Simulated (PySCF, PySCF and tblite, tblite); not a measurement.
**C₃H₄BBr₂F₂−: conformers and averaged spectra**

Which conformers does C₃H₄BBr₂F₂− (`C=C([BH-](Br)Br)C(F)F`) populate, and what do their averaged NMR parameters look like?

Programs: PySCF 2.14.0 with density-fitted response routines of our own, and tblite 0.8.0. All values are computed, except where a source is named. Atoms count from 0 throughout.

## 1. The starting structure

12 atoms, charge -1, multiplicity 1; geometry from: UFF geometry.

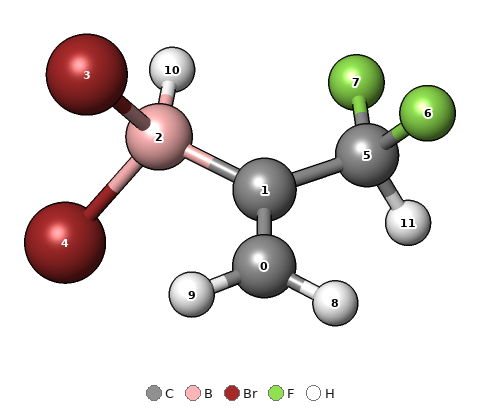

The starting geometry (carbon grey, boron pink, bromine red, fluorine green, hydrogen white), atoms numbered.

## 2. GFN2-xTB relaxation, conformer 1

The job: settings as JSON, then the geometry in Å.

```
{"job": {"xc": "GFN2-xTB", "basis": "xTB", "kind": "relax"}, "charge": -1, "multiplicity": 1}
C     -0.559500     1.379700    -0.178400
C     -0.002100     0.187500     0.006900
B     -0.823700    -1.148300    -0.282900
Br    -1.398600    -1.186700    -2.228000
Br    -2.465200    -1.232800     0.899900
C      1.422500     0.127200     0.518400
F      2.275800     0.678300    -0.428800
F      1.843600    -1.161200     0.796000
H     -0.014000     2.294800     0.023800
H     -1.593600     1.470800    -0.533000
H     -0.189400    -2.123900    -0.080900
H      1.505400     0.713800     1.461000
```

On the command line:

```console
OMP_NUM_THREADS=1 python ens_run.py task.json out
```

The driver reads the study from task.json and runs its stages one after another.

Standard output:

```text
step      E/eV     max force
  0    -752.42698    1.141
  1    -752.47081    0.719
  2    -752.51526    0.254
  3    -752.51940    0.209
  4    -752.52375    0.190
  5    -752.52547    0.142
  6    -752.52716    0.102
  7    -752.52828    0.081
  8    -752.52903    0.086
  9    -752.52986    0.082
 10    -752.53043    0.071
 11    -752.53087    0.080
 12    -752.53132    0.082
 13    -752.53183    0.054
 14    -752.53225    0.059
 15    -752.53256    0.051
 16    -752.53280    0.052
 17    -752.53299    0.038
 18    -752.53299    0.038
 19    -752.53307    0.026
 20    -752.53315    0.028
 21    -752.53319    0.021
 22    -752.53327    0.031
 23    -752.53334    0.027
 24    -752.53340    0.025
 25    -752.53349    0.025
 26    -752.53359    0.025
 27    -752.53373    0.034
 28    -752.53393    0.044
 29    -752.53426    0.058
 30    -752.53477    0.076
 31    -752.53558    0.090
 32    -752.53688    0.112
 33    -752.53886    0.153
 34    -752.54159    0.166
 35    -752.54575    0.196
 36    -752.54976    0.194
 37    -752.55346    0.203
 38    -752.55665    0.325
 39    -752.56140    0.206
 40    -752.56735    0.155
 41    -752.57352    0.193
 42    -752.57831    0.225
 43    -752.58318    0.253
 44    -752.58886    0.271
 45    -752.59753    0.238
 46    -752.60256    0.175
 47    -752.60700    0.220
 48    -752.60966    0.239
 49    -752.61464    0.171
 50    -752.61775    0.158
 51    -752.62030    0.134
 52    -752.62215    0.124
 53    -752.62525    0.131
 54    -752.62951    0.158
 55    -752.63328    0.164
 56    -752.63656    0.145
 57    -752.63922    0.156
 58    -752.64131    0.165
 59    -752.64406    0.123
 60    -752.64664    0.105
 61    -752.64883    0.100
 62    -752.65053    0.106
 63    -752.65286    0.125
 64    -752.65521    0.124
 65    -752.65823    0.117
 66    -752.66173    0.129
 67    -752.66550    0.138
 68    -752.66827    0.144
 69    -752.66578    0.286
 70    -752.67072    0.093
 71    -752.67138    0.088
 72    -752.67403    0.102
 73    -752.67557    0.128
 74    -752.67868    0.132
 75    -752.68041    0.125
 76    -752.68250    0.137
 77    -752.68422    0.130
 78    -752.68663    0.112
 79    -752.68827    0.125
 80    -752.68986    0.134
 81    -752.69104    0.092
 82    -752.69288    0.081
 83    -752.69403    0.093
 84    -752.69578    0.102
 85    -752.69790    0.129
 86    -752.70060    0.142
 87    -752.70266    0.175
 88    -752.70282    0.241
 89    -752.70547    0.077
 90    -752.70615    0.063
 91    -752.70752    0.083
 92    -752.70811    0.085
 93    -752.70943    0.084
 94    -752.71015    0.055
 95    -752.71095    0.055
 96    -752.71176    0.067
 97    -752.71269    0.079
 98    -752.71366    0.096
 99    -752.71468    0.094
100    -752.71538    0.088
101    -752.71598    0.046
102    -752.71649    0.062
103    -752.71688    0.059
104    -752.71721    0.051
105    -752.71740    0.031
106    -752.71751    0.021
107    -752.71756    0.019
108    -752.71761    0.023
109    -752.71764    0.021
110    -752.71768    0.023
111    -752.71771    0.022
112    -752.71774    0.023
113    -752.71778    0.023
114    -752.71782    0.020
115    -752.71788    0.021
116    -752.71794    0.018
117    -752.71799    0.018
118    -752.71803    0.017
119    -752.71808    0.019
120    -752.71813    0.019
121    -752.71816    0.013
122    -752.71818    0.009
123    -752.71819    0.008
124    -752.71820    0.007
125    -752.71820    0.005
126    -752.71821    0.004
```

The energy fell by 0.291 eV, and the atoms moved 0.89 Å (root mean square).

GFN2-xTB relaxation, conformer 2:

The job: settings as JSON, then the geometry in Å.

```
{"job": {"xc": "GFN2-xTB", "basis": "xTB", "kind": "relax"}, "charge": -1, "multiplicity": 1}
C     -0.527700     1.247400    -0.833600
C     -0.100500     0.202300    -0.136500
B      1.340900    -0.438000    -0.441000
Br     1.130800    -2.352100    -1.006100
Br     2.517900    -0.321700     1.184600
C     -0.962200    -0.383100     0.964500
F     -2.157000    -0.816500     0.432900
F     -1.199400     0.584800     1.933300
H     -1.502600     1.686100    -0.623700
H      0.055800     1.690000    -1.622200
H      1.865500     0.148100    -1.336500
H     -0.460400    -1.247900     1.458100
```

Standard output:

```text
step      E/eV     max force
  0    -752.53810    0.969
  1    -752.57974    0.695
  2    -752.62155    0.397
  3    -752.62671    0.287
  4    -752.63126    0.201
  5    -752.63444    0.173
  6    -752.63634    0.143
  7    -752.63762    0.117
  8    -752.63903    0.107
  9    -752.64038    0.110
 10    -752.64157    0.114
 11    -752.64256    0.101
 12    -752.64357    0.095
 13    -752.64465    0.098
 14    -752.64565    0.071
 15    -752.64643    0.063
 16    -752.64707    0.069
 17    -752.64756    0.071
 18    -752.64783    0.040
 19    -752.64783    0.040
 20    -752.64790    0.024
 21    -752.64797    0.017
 22    -752.64800    0.022
 23    -752.64805    0.020
 24    -752.64807    0.017
 25    -752.64809    0.014
 26    -752.64812    0.015
 27    -752.64813    0.010
 28    -752.64814    0.011
 29    -752.64816    0.011
 30    -752.64817    0.010
 31    -752.64818    0.010
 32    -752.64819    0.008
 33    -752.64820    0.007
 34    -752.64821    0.005
 35    -752.64821    0.004
 36    -752.64821    0.004
 37    -752.64821    0.005
 38    -752.64821    0.004
```

The energy fell by 0.110 eV, and the atoms moved 0.06 Å (root mean square).

## 3. Shieldings, conformer 1: mPW1PW91/pcSseg-1 in water

The job: settings as JSON, then the geometry in Å.

```
{"job": {"xc": "mPW1PW91", "basis": "pcSseg-1", "solvent": "water", "kind": "nmr", "pop": true}, "charge": -1, "multiplicity": 1}
C     -0.250927     1.378497    -0.737541
C     -0.005525     0.213622    -0.153959
B     -0.886306    -1.131277    -0.240165
Br    -2.316804    -0.990300    -1.634919
Br    -1.752696    -1.367988     1.604699
C      1.200336     0.073990     0.727032
F      1.811039     1.257689     1.040845
F      2.182881    -0.661645     0.116017
H      0.382160     2.244210    -0.602242
H     -1.109536     1.517749    -1.374747
H     -0.228176    -2.107400    -0.452391
H      0.974753    -0.427834     1.681344
```

Standard output:

```text
coarse grid: 55872 points
cycle   1  E = -5489.4089646969  dE = -1.677e+00  |g| = 1.154e+00  |ddm| = 3.352e+00
cycle   2  E = -5489.3685487142  dE =  4.042e-02  |g| = 1.016e+00  |ddm| = 1.013e+00
cycle   3  E = -5489.5013264430  dE = -1.328e-01  |g| = 2.827e-01  |ddm| = 6.652e-01
cycle   4  E = -5489.5130267526  dE = -1.170e-02  |g| = 5.496e-02  |ddm| = 1.744e-01
cycle   5  E = -5489.5134978648  dE = -4.711e-04  |g| = 1.983e-02  |ddm| = 5.625e-02
cycle   6  E = -5489.5135941721  dE = -9.631e-05  |g| = 4.229e-03  |ddm| = 1.839e-02
cycle   7  E = -5489.5135984188  dE = -4.247e-06  |g| = 9.436e-04  |ddm| = 4.400e-03
final grid: 115680 points
cycle   8  E = -5489.5135389632  dE =  7.664e-08  |g| = 1.175e-03  |ddm| = 2.763e-03
cycle   9  E = -5489.5135386383  dE =  3.249e-07  |g| = 1.671e-03  |ddm| = 2.249e-03
cycle  10  E = -5489.5135392850  dE = -6.467e-07  |g| = 1.756e-04  |ddm| = 1.300e-03
cycle  11  E = -5489.5135392924  dE = -7.438e-09  |g| = 2.150e-05  |ddm| = 1.645e-04
cycle  12  E = -5489.5135392925  dE = -6.276e-11  |g| = 6.603e-06  |ddm| = 1.761e-05
converged SCF energy = -5489.5135392925

GIAO shielding tensors (ppm)
atom      isotropic    diamagn.    paramagn.     s11        s22        s33       span
  0 C       62.514     251.604    -189.090    -45.578     59.406    173.713    219.291
  1 C       22.602     261.704    -239.102   -102.094     16.161    153.738    255.833
  2 B      105.719     178.526     -72.807     86.969    109.292    120.897     33.929
  3 Br    2700.456    3124.927    -424.470   2423.921   2742.312   2935.135    511.214
  4 Br    2627.211    3124.711    -497.499   2370.389   2612.757   2898.488    528.099
  5 C       61.575     238.293    -176.718     42.328     61.313     81.084     38.757
  6 F      327.024     473.453    -146.429    213.651    359.059    408.363    194.712
  7 F      306.656     473.511    -166.855    201.718    344.566    373.686    171.968
  8 H       25.617      30.365      -4.748     23.446     23.741     29.664      6.219
  9 H       25.658      30.831      -5.172     21.914     23.404     31.657      9.743
 10 H       27.605      27.804      -0.199     23.282     28.163     31.369      8.087
 11 H       24.683      27.632      -2.949     20.531     23.926     29.593      9.062
```

It took 74 s on 1 thread of Arm Neoverse N1, shared host; peak memory 1.1 GiB.

In short: HOMO -7.08 eV, LUMO -0.03 eV.

The fields below are evaluated on a grid from the run's orbitals.

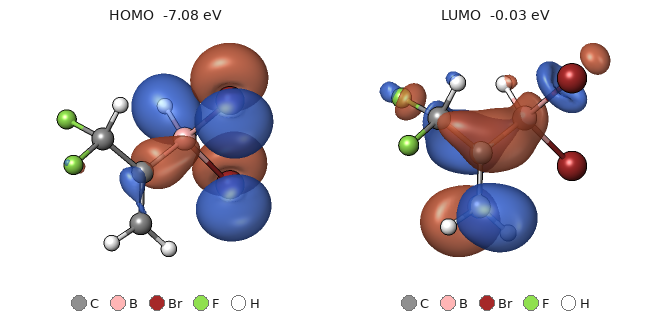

mPW1PW91/pcSseg-1 orbitals near the gap, drawn at the value that encloses 70 % of each; the two colours are the two signs.

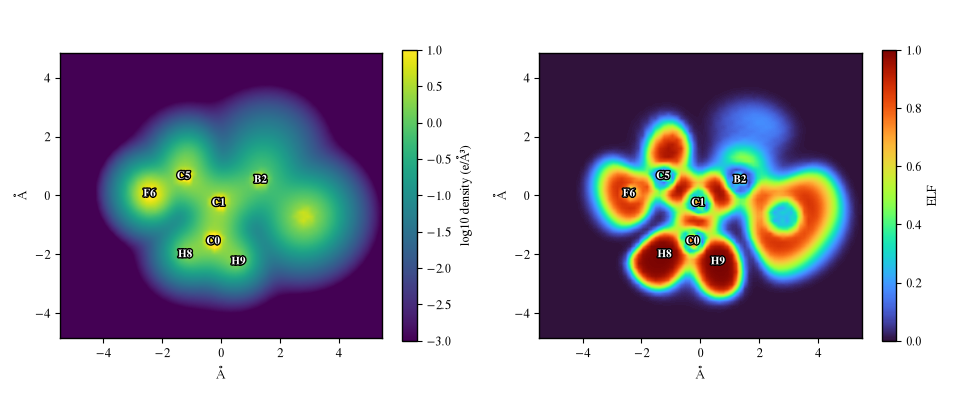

Density (left) and ELF (right) in a plane through or near 7 of the atoms.

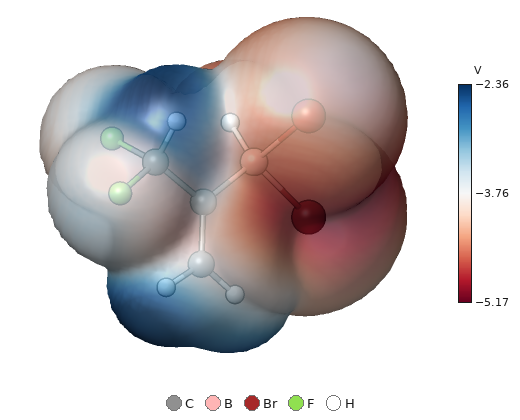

The potential that a unit positive charge feels on the 0.002 e/bohr³ surface, from -5.17 V near Br4 to -2.36 V near H8.

## 4. Single-point energy, conformer 1: B3LYP/def2-SVP in water

Changed since step 3:

```diff
@@ -1,2 +1,2 @@
-{"job": {"xc": "mPW1PW91", "basis": "pcSseg-1", "solvent": "water", "kind": "nmr", "pop": true}, "charge": -1, "multiplicity": 1}
+{"job": {"xc": "B3LYP", "basis": "def2-SVP", "solvent": "water", "kind": "sp"}, "charge": -1, "multiplicity": 1}
 C     -0.250927     1.378497    -0.737541
```

Standard output:

```text
coarse grid: 55872 points
cycle   1  E = -5488.8453203600  dE = -1.461e+00  |g| = 7.619e-01  |ddm| = 3.745e+00
cycle   2  E = -5488.7669713824  dE =  7.835e-02  |g| = 1.052e+00  |ddm| = 1.516e+00
cycle   3  E = -5488.9533112310  dE = -1.863e-01  |g| = 8.982e-02  |ddm| = 8.306e-01
cycle   4  E = -5488.9547478913  dE = -1.437e-03  |g| = 4.633e-02  |ddm| = 1.492e-01
cycle   5  E = -5488.9552534966  dE = -5.056e-04  |g| = 1.191e-02  |ddm| = 5.269e-02
cycle   6  E = -5488.9552852139  dE = -3.172e-05  |g| = 4.695e-03  |ddm| = 1.502e-02
cycle   7  E = -5488.9552901752  dE = -4.961e-06  |g| = 7.713e-04  |ddm| = 4.604e-03
final grid: 115680 points
cycle   8  E = -5488.9552473847  dE =  3.343e-08  |g| = 9.551e-04  |ddm| = 3.194e-03
cycle   9  E = -5488.9552471420  dE =  2.427e-07  |g| = 1.381e-03  |ddm| = 2.186e-03
cycle  10  E = -5488.9552475757  dE = -4.337e-07  |g| = 1.959e-04  |ddm| = 1.302e-03
cycle  11  E = -5488.9552475840  dE = -8.313e-09  |g| = 1.883e-05  |ddm| = 1.889e-04
cycle  12  E = -5488.9552475841  dE = -9.732e-11  |g| = 4.444e-06  |ddm| = 2.410e-05
converged SCF energy = -5488.9552475841
```

It took 21 s on 1 thread of Arm Neoverse N1, shared host; peak memory 0.79 GiB.

In short: HOMO -6.53 eV, LUMO 0.06 eV.

## 5. Shieldings, conformer 2: mPW1PW91/pcSseg-1 in water

The job: settings as JSON, then the geometry in Å.

```
{"job": {"xc": "mPW1PW91", "basis": "pcSseg-1", "solvent": "water", "kind": "nmr", "pop": false}, "charge": -1, "multiplicity": 1}
C     -0.569824     1.263373    -0.823014
C     -0.065697     0.223479    -0.169336
B      1.366492    -0.434354    -0.465534
Br     1.079770    -2.383937    -0.963202
Br     2.476538    -0.335271     1.233900
C     -0.907221    -0.373995     0.926876
F     -2.127364    -0.792768     0.465007
F     -1.211052     0.544758     1.897017
H     -1.541375     1.680203    -0.595337
H     -0.020196     1.739321    -1.619309
H      1.965443     0.101783    -1.346289
H     -0.444318    -1.233278     1.433193
```

Standard output:

```text
coarse grid: 55872 points
cycle   1  E = -5489.4078076151  dE = -1.695e+00  |g| = 1.156e+00  |ddm| = 3.385e+00
cycle   2  E = -5489.3671996613  dE =  4.061e-02  |g| = 1.021e+00  |ddm| = 1.027e+00
cycle   3  E = -5489.5013003350  dE = -1.341e-01  |g| = 2.803e-01  |ddm| = 6.722e-01
cycle   4  E = -5489.5127477124  dE = -1.145e-02  |g| = 5.236e-02  |ddm| = 1.734e-01
cycle   5  E = -5489.5131655586  dE = -4.178e-04  |g| = 1.981e-02  |ddm| = 5.436e-02
cycle   6  E = -5489.5132617518  dE = -9.619e-05  |g| = 4.366e-03  |ddm| = 1.849e-02
cycle   7  E = -5489.5132663869  dE = -4.635e-06  |g| = 9.129e-04  |ddm| = 4.402e-03
final grid: 115680 points
cycle   8  E = -5489.5132035401  dE =  6.375e-08  |g| = 1.173e-03  |ddm| = 2.913e-03
cycle   9  E = -5489.5132032040  dE =  3.361e-07  |g| = 1.661e-03  |ddm| = 2.341e-03
cycle  10  E = -5489.5132038783  dE = -6.743e-07  |g| = 1.905e-04  |ddm| = 1.327e-03
cycle  11  E = -5489.5132038873  dE = -9.040e-09  |g| = 2.297e-05  |ddm| = 1.770e-04
cycle  12  E = -5489.5132038874  dE = -8.549e-11  |g| = 6.815e-06  |ddm| = 1.966e-05
converged SCF energy = -5489.5132038874

GIAO shielding tensors (ppm)
atom      isotropic    diamagn.    paramagn.     s11        s22        s33       span
  0 C       59.231     251.696    -192.465    -52.598     66.137    164.155    216.753
  1 C       19.673     260.653    -240.979   -108.288     11.038    156.271    264.559
  2 B      104.713     180.406     -75.693     92.024    110.169    111.945     19.922
  3 Br    2633.987    3124.836    -490.849   2337.542   2680.732   2883.686    546.144
  4 Br    2634.626    3124.841    -490.214   2339.007   2680.975   2883.897    544.890
  5 C       64.024     239.578    -175.555     51.375     65.225     75.471     24.096
  6 F      299.802     474.648    -174.846    194.582    346.749    358.075    163.493
  7 F      299.641     474.654    -175.012    194.533    346.597    357.794    163.261
  8 H       25.585      29.891      -4.306     22.012     24.048     30.694      8.682
  9 H       25.945      30.372      -4.428     22.739     24.388     30.706      7.967
 10 H       27.686      28.509      -0.823     23.257     27.925     31.875      8.618
 11 H       24.851      28.015      -3.164     22.250     23.159     29.145      6.894
```

It took 59 s on 1 thread of Arm Neoverse N1, shared host; peak memory 1.1 GiB.

This run: HOMO -7.07 eV, LUMO -0.18 eV.

## 6. Single-point energy, conformer 2: B3LYP/def2-SVP in water

Changed since step 5:

```diff
@@ -1,2 +1,2 @@
-{"job": {"xc": "mPW1PW91", "basis": "pcSseg-1", "solvent": "water", "kind": "nmr", "pop": false}, "charge": -1, "multiplicity": 1}
+{"job": {"xc": "B3LYP", "basis": "def2-SVP", "solvent": "water", "kind": "sp"}, "charge": -1, "multiplicity": 1}
 C     -0.569824     1.263373    -0.823014
```

Standard output:

```text
coarse grid: 55872 points
cycle   1  E = -5488.8429816365  dE = -1.478e+00  |g| = 7.691e-01  |ddm| = 3.786e+00
cycle   2  E = -5488.7641726184  dE =  7.881e-02  |g| = 1.061e+00  |ddm| = 1.575e+00
cycle   3  E = -5488.9528612031  dE = -1.887e-01  |g| = 8.855e-02  |ddm| = 8.833e-01
cycle   4  E = -5488.9542918946  dE = -1.431e-03  |g| = 4.455e-02  |ddm| = 1.526e-01
cycle   5  E = -5488.9547470028  dE = -4.551e-04  |g| = 1.247e-02  |ddm| = 5.267e-02
cycle   6  E = -5488.9547821050  dE = -3.510e-05  |g| = 4.789e-03  |ddm| = 1.555e-02
cycle   7  E = -5488.9547873370  dE = -5.232e-06  |g| = 8.059e-04  |ddm| = 4.660e-03
final grid: 115680 points
cycle   8  E = -5488.9547313869  dE =  3.232e-08  |g| = 1.026e-03  |ddm| = 3.276e-03
cycle   9  E = -5488.9547311333  dE =  2.537e-07  |g| = 1.427e-03  |ddm| = 2.429e-03
cycle  10  E = -5488.9547316130  dE = -4.797e-07  |g| = 2.241e-04  |ddm| = 1.418e-03
cycle  11  E = -5488.9547316246  dE = -1.163e-08  |g| = 1.877e-05  |ddm| = 2.159e-04
cycle  12  E = -5488.9547316247  dE = -1.082e-10  |g| = 4.806e-06  |ddm| = 2.718e-05
converged SCF energy = -5488.9547316247
```

Run time: 21 s. Hardware: 1 thread of Arm Neoverse N1, shared host; peak memory 0.8 GiB.

This run: HOMO -6.52 eV, LUMO -0.10 eV.

## 7. Averages: properties at mPW1PW91/pcSseg-1 in water

The job: settings as JSON, then the geometry in Å.

```
{"job": {"study": "conf", "smiles": "C=C([BH-](Br)Br)C(F)F", "search": {"seed": 1970, "n_embed": 90, "ff_keep": 18, "window": 3.0, "nmax": 9, "temps": [150, 200, 250, 298.15, 400], "t_ref": 298.15, "order": 0.002}, "level": {"nmr": {"xc": "mPW1PW91", "basis": "pcSseg-1", "solvent": "water"}, "sp": {"xc": "B3LYP", "basis": "def2-SVP", "solvent": "water"}}, "kind": "conf"}, "charge": -1, "multiplicity": 1}
C     -0.250927     1.378497    -0.737541
C     -0.005525     0.213622    -0.153959
B     -0.886306    -1.131277    -0.240165
Br    -2.316804    -0.990300    -1.634919
Br    -1.752696    -1.367988     1.604699
C      1.200336     0.073990     0.727032
F      1.811039     1.257689     1.040845
F      2.182881    -0.661645     0.116017
H      0.382160     2.244210    -0.602242
H     -1.109536     1.517749    -1.374747
H     -0.228176    -2.107400    -0.452391
H      0.974753    -0.427834     1.681344
```

Standard output:

```text
conformer  sym    E(xTB)   E(DFT)   G(298.15 K)  weight  dipole/D
    1     C1      0.000    0.000    0.000   0.6623    1.719
    2     Cs      1.614    0.264    0.399   0.3377    1.203

mean shielding (ppm) by class
class atoms           150 K      200 K      250 K   298.15 K      400 K
  0 C  0             61.577     61.488     61.436     61.405     61.371
  1 C  1             21.766     21.687      21.64     21.613     21.582
  2 B  2            105.432    105.405    105.389    105.379    105.369
  3 Br 3,4         2655.409   2654.605    2654.14   2653.862   2653.553
  4 C  5             62.274      62.34     62.379     62.402     62.428
  5 F  6,7          311.956     311.49     311.22    311.059     310.88
  6 H  8             25.608     25.607     25.606     25.606     25.606
  7 H  9              25.74     25.748     25.752     25.755     25.758
  8 H  10            27.628      27.63     27.631     27.632     27.633
  9 H  11            24.731     24.736     24.738      24.74     24.742
```

The search (ETKDG and KDG, UFF, GFN2-xTB) embedded 90 structures, kept 7 distinct ones after the force field and 3 after xTB; 2 were carried on (window 3.0 kcal/mol at the search's own energies). Energies: B3LYP/def2-SVP in water with D3(BJ).

The conformers at 298 K:

```tsv
no.	group	mirror pair	ΔE xTB	ΔE DFT	ΔG	weight (%)	C5–C1–B2–Br3 (°)	C0–C1–C5–F6 (°)	A, B, C (GHz)
1	C1	yes	0.00	0.00	0.00	66.2	-171	12	1.01, 0.60, 0.43
2	Cs	no	1.61	0.26	0.40	33.8	59	58	0.88, 0.75, 0.48
```

Energies in kcal/mol. ΔG holds xTB vibrations and rotation, symmetry numbers and mirror pairs.

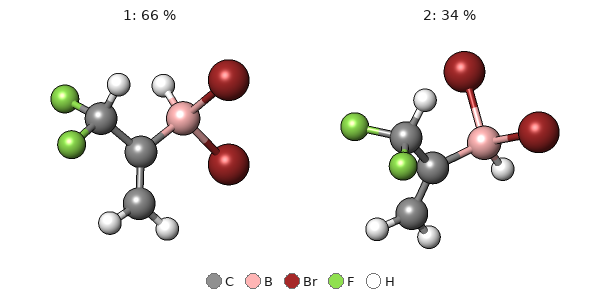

Conformers, most populated first.

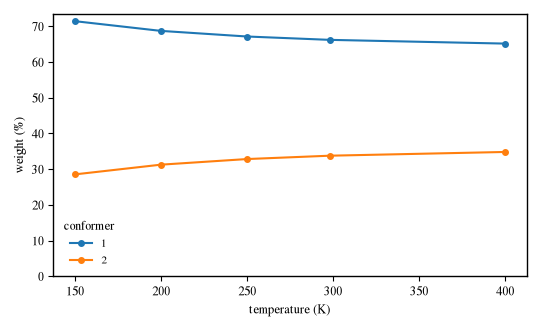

Weights against temperature.

Other ways of weighting, at the same temperature:

```tsv
scheme	1	2
DFT free energy	66	34
DFT energy, symmetry counted	76	24
DFT energy alone	61	39
xTB energy, symmetry counted	97	3
xTB free energy	95	5
lowest conformer only	100	0
equal weights	50	50
```

Shifts against references run at the same level ($^{1}$H TMS 31.74, $^{13}$C TMS 187.0 ppm of shielding), by class of atoms, at 298 K:

```tsv
atoms	environment	no. 1	no. 2	average
C1	fully substituted alkene carbon	164.4	167.3	165.4
C0	terminal =CH2 carbon	124.5	127.8	125.6
C5	allylic sp3 CH bonded to 2 F	125.4	123.0	124.6
H11	hydrogen on an allylic sp3 CH bonded to 2 F	7.06	6.89	7.00
H8	hydrogen on a terminal =CH2 carbon	6.12	6.15	6.13
H9	hydrogen on a terminal =CH2 carbon	6.08	5.79	5.98
H10	hydrogen on a boron bonded to C, 2 Br	4.13	4.05	4.11
B2	boron bonded to C, 2 Br, H	105.7 (σ)	104.7 (σ)	105.4 (σ)
Br3, Br4	bromine bonded to B	2664 (σ)	2634 (σ)	2654 (σ)
F6, F7	fluorine of a CF2 group	316.8 (σ)	299.7 (σ)	311.1 (σ)
```

Effective distances for nuclear Overhauser effects, ⟨r⁻⁶⟩^(−1/6) over all pairs of two classes (Å): H8···H9 1.83; H9···H10 3.02; H10···H11 3.13; H8···H11 3.61; H8···H10 4.19.

## 8. What came out

| quantity | value |
| --- | --- |
| conformers | 2; the first in weight is no. 1 (C1), 66 % at 298 K |
| averaged $^{13}$C shifts (mPW1PW91/pcSseg-1 in water) | 165.4, 125.6, 124.6 ppm |
| averaged $^{1}$H shifts (mPW1PW91/pcSseg-1 in water) | 7.00, 6.13, 5.98, 4.11 ppm |

What this shows: At 298 K conformer 1 holds 66 % of the ensemble (71 % at 150 K, 65 % at 400 K). Among conformers over 5 %, C0 differs by 3.3 ppm, while the average moves by 0.2 ppm from 150 to 400 K. Spin-orbit coupling is left out, which matters at and beside the heavy atoms.
